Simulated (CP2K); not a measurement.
# Trifluoroethylene: F 1s absorption

Trifluoroethylene (C₂HF₃) as a free molecule: its F 1s excitations, computed by linear-response time-dependent DFT in CP2K (PBE with 45 % exact exchange, aug-cc-pVDZ basis) at a relaxed geometry; the core level is corrected by the GW2X method. Each line is drawn as a Gaussian of 0.6 eV full width. Dashed lines mark the ionisation thresholds.

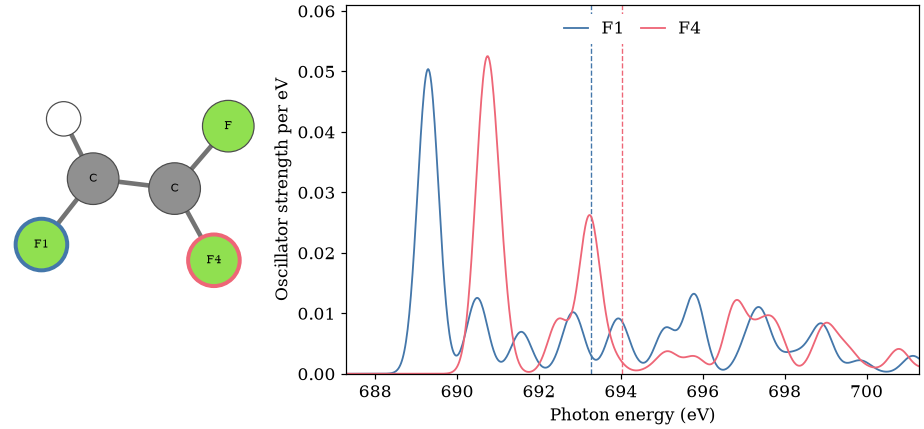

The first maxima lie at 689.3 eV for F1 (bonded to C at 1.363 Å) and 690.7 eV for F4 (bonded to C at 1.331 Å). The level of F4 is the deepest: its ionisation energy, 694.0 eV, exceeds that of F1 by 0.8 eV. F4 stands for two atoms with the same bonds; the curves are for one atom. Vibrations and relativity are left out; lines and thresholds can be off by up to about 3 eV. Lines above the threshold stand for a continuum and depend on the basis set.

The run (CP2K, core-level spectrum, PBEh(45%), all-electron, C2HF3, 6 atoms, basis aug-cc-pVDZ) took 14 s on 2 threads of Arm Neoverse V2, shared host.
